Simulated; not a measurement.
# BH₄SOF: molecular dynamics (part 1 of 3)

BH₄SOF, computed with RHF/def2-SVP.

It belongs to a series of runs on one base structure; here: dynamics from the highest image of the converged band.

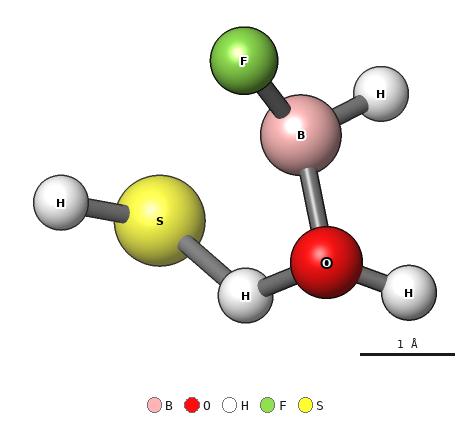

**Figure 1.** The input geometry (ball-and-stick view, seen at a tilt). Bond lengths as drawn: B–F 1.33 Å, B–H 1.20 Å, B–O 1.50 Å, H–O 0.95 to 1.23 Å and H–S 1.34 to 1.62 Å.

## Input file
```yaml
crystal:
  periodic: [false, false, false]
  atoms:
    - { symbol: B, position_ang: [0.050108, 0.229732, 0.232889] }
    - { symbol: O, position_ang: [-0.257439, -0.234801, 1.626431] }
    - { symbol: H, position_ang: [-1.04798, -0.750287, 1.719378] }
    - { symbol: F, position_ang: [1.312765, -0.015667, -0.111879] }
    - { symbol: H, position_ang: [-0.825715, 0.065931, -0.565979] }
    - { symbol: S, position_ang: [-0.100788, 2.288915, 0.957414] }
    - { symbol: H, position_ang: [1.193743, 2.475413, 1.232838] }
    - { symbol: H, position_ang: [-0.319795, 0.969063, 1.86461] }
basis:
  gaussian: { orbitals: def2-SVP }
hamiltonian:
  xc: hf
md:
  timestep: 0.5
  n_steps: 200
  ensemble: nve
  temperature: 100.0
  initial_velocities: maxwell_boltzmann
  seed: 6441
```

Command:
```bash
dft run input.yaml --threads 2 --pin off --max-ram 3072MiB --backend cpu --events-out ev --progress --plain --runs-dir out
```

## The program's output
```
Engine: dft, aarch64-unknown-linux-gnu
Functional definition: HF
  exchange = exact_x
  correlation = 0
839 factors; integrals over basis functions are off by at most 3.4e-4 eV
mean field evaluation 1: about -16286.2320 eV, gradient 3.3e1 eV
mean field evaluation 2: about -16286.3600 eV, gradient 3.4e1 eV
mean field evaluation 4: about -16288.7759 eV, gradient 2.9e0 eV
mean field evaluation 8: about -16288.8138 eV, gradient 1.6e-4 eV
mean field -16288.81382994 eV, -598.6028672956 hartree, gradient 2.1e-5 eV, S^2 0.000000; 0 other end points of the search recorded, 0 dependent functions left out
the calculation of the forces begins
reference -16288.81382994 eV, -598.6028672956 hartree; 21, 21 occupied and 59, 59 virtual orbitals, 839 factors
md step     0: t =     0.00 fs  T =   100.0 K  F+E_penalty+E_count = -16288.81382994 eV  E_kin = 0.077556 eV  conserved = -16288.73627394 eV  (34 SCF iters)
these checks for a lower state are left out or cut short: starts, cluster_reference, orbital_swaps, neighbouring_geometries, increment
839 factors; integrals over basis functions are off by at most 3.4e-4 eV
mean field evaluation 16: about -16288.8108 eV, gradient 8.7e-3 eV
mean field -16288.81082233 eV, -598.6027567682 hartree, gradient 2.4e-5 eV, S^2 0.000000; 0 other end points of the search recorded, 0 dependent functions left out
the calculation of the forces begins
reference -16288.81082233 eV, -598.6027567682 hartree; 21, 21 occupied and 59, 59 virtual orbitals, 839 factors
md step     1: t =     0.50 fs  T =    96.2 K  F+E_penalty+E_count = -16288.81082233 eV  E_kin = 0.074634 eV  conserved = -16288.73618873 eV  (37 SCF iters)
[... from here on the SCF iterations and repeated set-up lines of each step are left out, up to the last step ...]
md step     2: t =     1.00 fs  T =    86.6 K  F+E_penalty+E_count = -16288.80310526 eV  E_kin = 0.067173 eV  conserved = -16288.73593267 eV  (37 SCF iters)
md step     3: t =     1.50 fs  T =    76.1 K  F+E_penalty+E_count = -16288.79465036 eV  E_kin = 0.058993 eV  conserved = -16288.73565713 eV  (36 SCF iters)
md step     4: t =     2.00 fs  T =    69.8 K  F+E_penalty+E_count = -16288.78966416 eV  E_kin = 0.054117 eV  conserved = -16288.73554743 eV  (37 SCF iters)
md step     5: t =     2.50 fs  T =    69.8 K  F+E_penalty+E_count = -16288.78982287 eV  E_kin = 0.054151 eV  conserved = -16288.73567146 eV  (36 SCF iters)
md step     6: t =     3.00 fs  T =    73.9 K  F+E_penalty+E_count = -16288.79326540 eV  E_kin = 0.057343 eV  conserved = -16288.73592209 eV  (37 SCF iters)
md step     7: t =     3.50 fs  T =    77.4 K  F+E_penalty+E_count = -16288.79616812 eV  E_kin = 0.060050 eV  conserved = -16288.73611781 eV  (37 SCF iters)
md step     8: t =     4.00 fs  T =    76.5 K  F+E_penalty+E_count = -16288.79546684 eV  E_kin = 0.059321 eV  conserved = -16288.73614622 eV  (37 SCF iters)
md step     9: t =     4.50 fs  T =    70.4 K  F+E_penalty+E_count = -16288.79061589 eV  E_kin = 0.054598 eV  conserved = -16288.73601790 eV  (37 SCF iters)
md step    10: t =     5.00 fs  T =    61.5 K  F+E_penalty+E_count = -16288.78350988 eV  E_kin = 0.047687 eV  conserved = -16288.73582318 eV  (37 SCF iters)
md step    11: t =     5.50 fs  T =    53.5 K  F+E_penalty+E_count = -16288.77713157 eV  E_kin = 0.041467 eV  conserved = -16288.73566438 eV  (37 SCF iters)
md step    12: t =     6.00 fs  T =    49.4 K  F+E_penalty+E_count = -16288.77394833 eV  E_kin = 0.038337 eV  conserved = -16288.73561134 eV  (37 SCF iters)
md step    13: t =     6.50 fs  T =    50.4 K  F+E_penalty+E_count = -16288.77478729 eV  E_kin = 0.039103 eV  conserved = -16288.73568397 eV  (37 SCF iters)
md step    14: t =     7.00 fs  T =    55.0 K  F+E_penalty+E_count = -16288.77851112 eV  E_kin = 0.042662 eV  conserved = -16288.73584898 eV  (37 SCF iters)
md step    15: t =     7.50 fs  T =    60.0 K  F+E_penalty+E_count = -16288.78256857 eV  E_kin = 0.046545 eV  conserved = -16288.73602380 eV  (37 SCF iters)
md step    16: t =     8.00 fs  T =    62.2 K  F+E_penalty+E_count = -16288.78431597 eV  E_kin = 0.048215 eV  conserved = -16288.73610088 eV  (37 SCF iters)
md step    17: t =     8.50 fs  T =    60.2 K  F+E_penalty+E_count = -16288.78268221 eV  E_kin = 0.046679 eV  conserved = -16288.73600299 eV  (36 SCF iters)
md step    18: t =     9.00 fs  T =    56.1 K  F+E_penalty+E_count = -16288.77929748 eV  E_kin = 0.043545 eV  conserved = -16288.73575281 eV  (58 SCF iters)
md step    19: t =     9.50 fs  T =    54.9 K  F+E_penalty+E_count = -16288.77806038 eV  E_kin = 0.042566 eV  conserved = -16288.73549435 eV  (37 SCF iters)
md step    20: t =    10.00 fs  T =    61.3 K  F+E_penalty+E_count = -16288.78292347 eV  E_kin = 0.047520 eV  conserved = -16288.73540311 eV  (37 SCF iters)
md step    21: t =    10.50 fs  T =    77.0 K  F+E_penalty+E_count = -16288.79528678 eV  E_kin = 0.059752 eV  conserved = -16288.73553446 eV  (36 SCF iters)
md step    22: t =    11.00 fs  T =    99.8 K  F+E_penalty+E_count = -16288.81319121 eV  E_kin = 0.077424 eV  conserved = -16288.73576727 eV  (36 SCF iters)
md step    23: t =    11.50 fs  T =   125.3 K  F+E_penalty+E_count = -16288.83312234 eV  E_kin = 0.097215 eV  conserved = -16288.73590740 eV  (37 SCF iters)
md step    24: t =    12.00 fs  T =   151.0 K  F+E_penalty+E_count = -16288.85293274 eV  E_kin = 0.117093 eV  conserved = -16288.73583965 eV  (37 SCF iters)
md step    25: t =    12.50 fs  T =   178.0 K  F+E_penalty+E_count = -16288.87366087 eV  E_kin = 0.138074 eV  conserved = -16288.73558677 eV  (37 SCF iters)
md step    26: t =    13.00 fs  T =   211.5 K  F+E_penalty+E_count = -16288.89928358 eV  E_kin = 0.164014 eV  conserved = -16288.73526909 eV  (37 SCF iters)
md step    27: t =    13.50 fs  T =   257.7 K  F+E_penalty+E_count = -16288.93492339 eV  E_kin = 0.199886 eV  conserved = -16288.73503699 eV  (37 SCF iters)
md step    28: t =    14.00 fs  T =   321.7 K  F+E_penalty+E_count = -16288.98453468 eV  E_kin = 0.249509 eV  conserved = -16288.73502559 eV  (36 SCF iters)
md step    29: t =    14.50 fs  T =   404.2 K  F+E_penalty+E_count = -16289.04884238 eV  E_kin = 0.313517 eV  conserved = -16288.73532509 eV  (35 SCF iters)
md step    30: t =    15.00 fs  T =   500.4 K  F+E_penalty+E_count = -16289.12402929 eV  E_kin = 0.388079 eV  conserved = -16288.73595057 eV  (35 SCF iters)
md step    31: t =    15.50 fs  T =   599.4 K  F+E_penalty+E_count = -16289.20165562 eV  E_kin = 0.464859 eV  conserved = -16288.73679710 eV  (35 SCF iters)
md step    32: t =    16.00 fs  T =   687.0 K  F+E_penalty+E_count = -16289.27042255 eV  E_kin = 0.532818 eV  conserved = -16288.73760427 eV  (34 SCF iters)
md step    33: t =    16.50 fs  T =   750.7 K  F+E_penalty+E_count = -16289.32016528 eV  E_kin = 0.582174 eV  conserved = -16288.73799109 eV  (36 SCF iters)
md step    34: t =    17.00 fs  T =   786.2 K  F+E_penalty+E_count = -16289.34737539 eV  E_kin = 0.609752 eV  conserved = -16288.73762351 eV  (35 SCF iters)
md step    35: t =    17.50 fs  T =   803.5 K  F+E_penalty+E_count = -16289.35966671 eV  E_kin = 0.623171 eV  conserved = -16288.73649594 eV  (35 SCF iters)
md step    36: t =    18.00 fs  T =   825.3 K  F+E_penalty+E_count = -16289.37520604 eV  E_kin = 0.640075 eV  conserved = -16288.73513057 eV  (35 SCF iters)
md step    37: t =    18.50 fs  T =   877.1 K  F+E_penalty+E_count = -16289.41463778 eV  E_kin = 0.680240 eV  conserved = -16288.73439813 eV  (35 SCF iters)
md step    38: t =    19.00 fs  T =   971.8 K  F+E_penalty+E_count = -16289.48855443 eV  E_kin = 0.753661 eV  conserved = -16288.73489392 eV  (36 SCF iters)
md step    39: t =    19.50 fs  T =  1099.8 K  F+E_penalty+E_count = -16289.58935469 eV  E_kin = 0.852960 eV  conserved = -16288.73639432 eV  (36 SCF iters)
md step    40: t =    20.00 fs  T =  1233.6 K  F+E_penalty+E_count = -16289.69473489 eV  E_kin = 0.956702 eV  conserved = -16288.73803314 eV  (37 SCF iters)
md step    41: t =    20.50 fs  T =  1342.5 K  F+E_penalty+E_count = -16289.78018768 eV  E_kin = 1.041164 eV  conserved = -16288.73902377 eV  (35 SCF iters)
md step    42: t =    21.00 fs  T =  1407.2 K  F+E_penalty+E_count = -16289.83052184 eV  E_kin = 1.091381 eV  conserved = -16288.73914115 eV  (35 SCF iters)
md step    43: t =    21.50 fs  T =  1424.6 K  F+E_penalty+E_count = -16289.84348991 eV  E_kin = 1.104852 eV  conserved = -16288.73863839 eV  (36 SCF iters)
md step    44: t =    22.00 fs  T =  1403.4 K  F+E_penalty+E_count = -16289.82636277 eV  E_kin = 1.088451 eV  conserved = -16288.73791168 eV  (37 SCF iters)
md step    45: t =    22.50 fs  T =  1357.6 K  F+E_penalty+E_count = -16289.79013620 eV  E_kin = 1.052883 eV  conserved = -16288.73725330 eV  (36 SCF iters)
md step    46: t =    23.00 fs  T =  1300.1 K  F+E_penalty+E_count = -16289.74508195 eV  E_kin = 1.008308 eV  conserved = -16288.73677423 eV  (37 SCF iters)
md step    47: t =    23.50 fs  T =  1241.1 K  F+E_penalty+E_count = -16289.69896964 eV  E_kin = 0.962538 eV  conserved = -16288.73643166 eV  (37 SCF iters)
md step    48: t =    24.00 fs  T =  1188.2 K  F+E_penalty+E_count = -16289.65762236 eV  E_kin = 0.921515 eV  conserved = -16288.73610755 eV  (37 SCF iters)
md step    49: t =    24.50 fs  T =  1148.7 K  F+E_penalty+E_count = -16289.62659055 eV  E_kin = 0.890873 eV  conserved = -16288.73571785 eV  (37 SCF iters)
md step    50: t =    25.00 fs  T =  1130.7 K  F+E_penalty+E_count = -16289.61226518 eV  E_kin = 0.876952 eV  conserved = -16288.73531318 eV  (37 SCF iters)
md step    51: t =    25.50 fs  T =  1142.2 K  F+E_penalty+E_count = -16289.62096064 eV  E_kin = 0.885871 eV  conserved = -16288.73508947 eV  (59 SCF iters)
md step    52: t =    26.00 fs  T =  1187.1 K  F+E_penalty+E_count = -16289.65591932 eV  E_kin = 0.920665 eV  conserved = -16288.73525442 eV  (37 SCF iters)
md step    53: t =    26.50 fs  T =  1261.5 K  F+E_penalty+E_count = -16289.71424814 eV  E_kin = 0.978399 eV  conserved = -16288.73584939 eV  (37 SCF iters)
md step    54: t =    27.00 fs  T =  1353.4 K  F+E_penalty+E_count = -16289.78635863 eV  E_kin = 1.049649 eV  conserved = -16288.73670974 eV  (37 SCF iters)
md step    55: t =    27.50 fs  T =  1445.3 K  F+E_penalty+E_count = -16289.85850269 eV  E_kin = 1.120916 eV  conserved = -16288.73758622 eV  (36 SCF iters)
md step    56: t =    28.00 fs  T =  1519.5 K  F+E_penalty+E_count = -16289.91669054 eV  E_kin = 1.178430 eV  conserved = -16288.73826042 eV  (36 SCF iters)
md step    57: t =    28.50 fs  T =  1562.3 K  F+E_penalty+E_count = -16289.95023706 eV  E_kin = 1.211689 eV  conserved = -16288.73854774 eV  (37 SCF iters)
md step    58: t =    29.00 fs  T =  1568.5 K  F+E_penalty+E_count = -16289.95470321 eV  E_kin = 1.216437 eV  conserved = -16288.73826635 eV  (36 SCF iters)
md step    59: t =    29.50 fs  T =  1543.6 K  F+E_penalty+E_count = -16289.93449167 eV  E_kin = 1.197170 eV  conserved = -16288.73732129 eV  (36 SCF iters)
md step    60: t =    30.00 fs  T =  1505.9 K  F+E_penalty+E_count = -16289.90382410 eV  E_kin = 1.167899 eV  conserved = -16288.73592462 eV  (37 SCF iters)
md step    61: t =    30.50 fs  T =  1480.8 K  F+E_penalty+E_count = -16289.88316255 eV  E_kin = 1.148451 eV  conserved = -16288.73471115 eV  (37 SCF iters)
md step    62: t =    31.00 fs  T =  1489.8 K  F+E_penalty+E_count = -16289.88985526 eV  E_kin = 1.155430 eV  conserved = -16288.73442512 eV  (37 SCF iters)
md step    63: t =    31.50 fs  T =  1537.4 K  F+E_penalty+E_count = -16289.92767072 eV  E_kin = 1.192381 eV  conserved = -16288.73528925 eV  (34 SCF iters)
md step    64: t =    32.00 fs  T =  1608.0 K  F+E_penalty+E_count = -16289.98385715 eV  E_kin = 1.247094 eV  conserved = -16288.73676336 eV  (35 SCF iters)
md step    65: t =    32.50 fs  T =  1675.1 K  F+E_penalty+E_count = -16290.03705532 eV  E_kin = 1.299125 eV  conserved = -16288.73793061 eV  (35 SCF iters)
md step    66: t =    33.00 fs  T =  1716.9 K  F+E_penalty+E_count = -16290.06985567 eV  E_kin = 1.331525 eV  conserved = -16288.73833020 eV  (34 SCF iters)
md step    67: t =    33.50 fs  T =  1724.9 K  F+E_penalty+E_count = -16290.07587201 eV  E_kin = 1.337798 eV  conserved = -16288.73807400 eV  (35 SCF iters)
md step    68: t =    34.00 fs  T =  1703.1 K  F+E_penalty+E_count = -16290.05843932 eV  E_kin = 1.320877 eV  conserved = -16288.73756226 eV  (35 SCF iters)
md step    69: t =    34.50 fs  T =  1660.7 K  F+E_penalty+E_count = -16290.02502197 eV  E_kin = 1.287951 eV  conserved = -16288.73707145 eV  (33 SCF iters)
md step    70: t =    35.00 fs  T =  1607.3 K  F+E_penalty+E_count = -16289.98315609 eV  E_kin = 1.246528 eV  conserved = -16288.73662777 eV  (33 SCF iters)
md step    71: t =    35.50 fs  T =  1552.1 K  F+E_penalty+E_count = -16289.93989772 eV  E_kin = 1.203744 eV  conserved = -16288.73615360 eV  (33 SCF iters)
md step    72: t =    36.00 fs  T =  1505.0 K  F+E_penalty+E_count = -16289.90284479 eV  E_kin = 1.167212 eV  conserved = -16288.73563308 eV  (35 SCF iters)
md step    73: t =    36.50 fs  T =  1476.5 K  F+E_penalty+E_count = -16289.88029752 eV  E_kin = 1.145144 eV  conserved = -16288.73515355 eV  (35 SCF iters)
md step    74: t =    37.00 fs  T =  1476.4 K  F+E_penalty+E_count = -16289.87988078 eV  E_kin = 1.145032 eV  conserved = -16288.73484907 eV  (35 SCF iters)
md step    75: t =    37.50 fs  T =  1510.6 K  F+E_penalty+E_count = -16289.90641685 eV  E_kin = 1.171581 eV  conserved = -16288.73483594 eV  (35 SCF iters)
md step    76: t =    38.00 fs  T =  1579.3 K  F+E_penalty+E_count = -16289.96005574 eV  E_kin = 1.224879 eV  conserved = -16288.73517698 eV  (35 SCF iters)
md step    77: t =    38.50 fs  T =  1675.5 K  F+E_penalty+E_count = -16290.03528692 eV  E_kin = 1.299423 eV  conserved = -16288.73586407 eV  (34 SCF iters)
md step    78: t =    39.00 fs  T =  1785.0 K  F+E_penalty+E_count = -16290.12118965 eV  E_kin = 1.384348 eV  conserved = -16288.73684119 eV  (35 SCF iters)
md step    79: t =    39.50 fs  T =  1889.1 K  F+E_penalty+E_count = -16290.20291938 eV  E_kin = 1.465082 eV  conserved = -16288.73783766 eV  (35 SCF iters)
md step    80: t =    40.00 fs  T =  1968.3 K  F+E_penalty+E_count = -16290.26514279 eV  E_kin = 1.526534 eV  conserved = -16288.73860829 eV  (34 SCF iters)
md step    81: t =    40.50 fs  T =  2008.3 K  F+E_penalty+E_count = -16290.29638632 eV  E_kin = 1.557545 eV  conserved = -16288.73884100 eV  (33 SCF iters)
md step    82: t =    41.00 fs  T =  2005.6 K  F+E_penalty+E_count = -16290.29380160 eV  E_kin = 1.555479 eV  conserved = -16288.73832278 eV  (33 SCF iters)
md step    83: t =    41.50 fs  T =  1971.5 K  F+E_penalty+E_count = -16290.26612669 eV  E_kin = 1.529022 eV  conserved = -16288.73710421 eV  (34 SCF iters)
md step    84: t =    42.00 fs  T =  1930.1 K  F+E_penalty+E_count = -16290.23249054 eV  E_kin = 1.496872 eV  conserved = -16288.73561806 eV  (34 SCF iters)
md step    85: t =    42.50 fs  T =  1909.6 K  F+E_penalty+E_count = -16290.21558378 eV  E_kin = 1.480990 eV  conserved = -16288.73459368 eV  (37 SCF iters)
md step    86: t =    43.00 fs  T =  1929.2 K  F+E_penalty+E_count = -16290.23084257 eV  E_kin = 1.496204 eV  conserved = -16288.73463823 eV  (32 SCF iters)
md step    87: t =    43.50 fs  T =  1988.3 K  F+E_penalty+E_count = -16290.27780281 eV  E_kin = 1.542076 eV  conserved = -16288.73572710 eV  (32 SCF iters)
md step    88: t =    44.00 fs  T =  2067.4 K  F+E_penalty+E_count = -16290.34056722 eV  E_kin = 1.603386 eV  conserved = -16288.73718081 eV  (33 SCF iters)
md step    89: t =    44.50 fs  T =  2139.5 K  F+E_penalty+E_count = -16290.39749692 eV  E_kin = 1.659293 eV  conserved = -16288.73820432 eV  (33 SCF iters)
md step    90: t =    45.00 fs  T =  2184.2 K  F+E_penalty+E_count = -16290.43251815 eV  E_kin = 1.694008 eV  conserved = -16288.73851054 eV  (32 SCF iters)
md step    91: t =    45.50 fs  T =  2194.6 K  F+E_penalty+E_count = -16290.44022932 eV  E_kin = 1.702020 eV  conserved = -16288.73820912 eV  (35 SCF iters)
```

Cost: the run behind this (8 atoms in its input) took 86 s on 2 threads of Arm Neoverse V2, with a peak memory of 0.16 GiB. The host was shared with other jobs. The program was a development build.
